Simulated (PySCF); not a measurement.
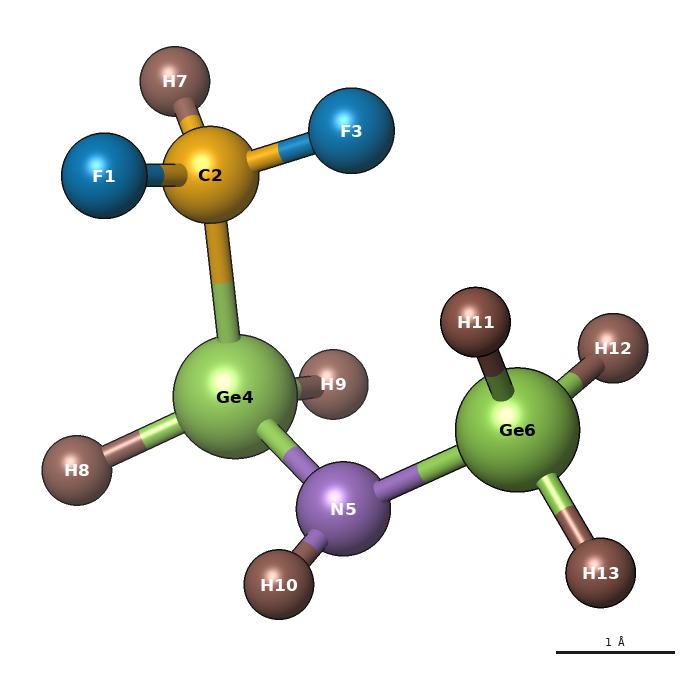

Atoms carry their numbers in the input. Geometry: an end point of a reaction path computed with GFN2-xTB.

List the bonds and their lengths.

```csv
bond,length (Å)
F1–C2,1.361
C2–F3,1.368
C2–Ge4,2.020
C2–H7,1.097
Ge4–N5,1.802
Ge4–H8,1.501
Ge4–H9,1.504
N5–Ge6,1.839
N5–H10,1.009
Ge6–H11,1.496
Ge6–H12,1.489
Ge6–H13,1.501
```

Cost: the PBE0/pcSseg-1 NMR shielding run behind this (13 atoms in its input) took 75 s (wall time) on one thread (processor not recorded).
